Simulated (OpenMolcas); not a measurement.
# How methods differ on BH2O2F (SMILES OB(O)F)

BH2O2F has 6 atoms, charge 0, and is taken as a singlet. SMILES: `OB(O)F`. The coordinates come from a PBE0-D4/def2-TZVP relaxation. This is one conformer, not always the lowest.

| atom | x (Å) | y (Å) | z (Å) |
| --- | --- | --- | --- |
| O | -0.4775 | 0.9710 | -0.2084 |
| B | -0.0238 | -0.3075 | -0.1065 |
| O | 0.9894 | -0.6352 | 0.7261 |
| F | -0.5731 | -1.2806 | -0.8332 |
| H | -1.1989 | 1.0661 | -0.8343 |
| H | 1.3260 | 0.1222 | 1.2100 |

Each level gives the dipole moment (D). The values are calculated.

```
          level           kind     program  value (D)  CPU time
   HF/def2-SVPD   Hartree–Fock  OpenMolcas       2.00      20 s
SVWN5/def2-SVPD            LDA  OpenMolcas       1.90      37 s
  PBE/def2-SVPD            GGA  OpenMolcas       1.84      50 s
M06-L/def2-SVPD       meta-GGA  OpenMolcas       1.87      67 s
 TPSS/def2-SVPD       meta-GGA  OpenMolcas       1.84      67 s
B3LYP/def2-SVPD  global hybrid  OpenMolcas       1.90      55 s
BHLYP/def2-SVPD  global hybrid  OpenMolcas       1.95      48 s
 PBE0/def2-SVPD  global hybrid  OpenMolcas       1.90      50 s
```

The values span 1.84 to 2.00 D. Magnitudes only. Times are those of the runs behind each value, whatever else they computed, on shared processors: orders of magnitude only.

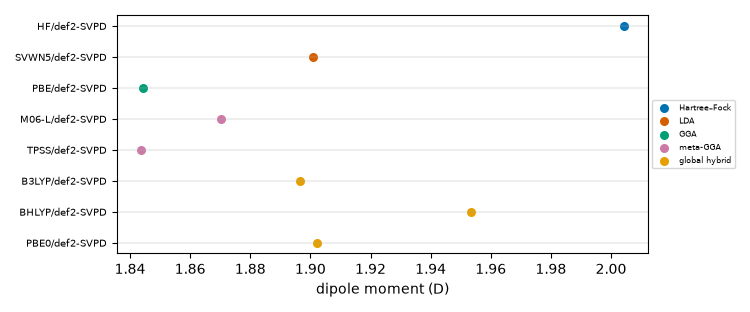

The values of the table, level by level.

Timing: 8 timed runs behind this (inputs of 6 atoms) took 20 to 68 s of wall time each (median 50 s), on one thread of Intel Xeon Platinum 8259CL (Skylake/Cascade Lake). Launch command of the longest: `pymolcas test.input > test.log`. The hosts were shared with other jobs, which can slow a run.
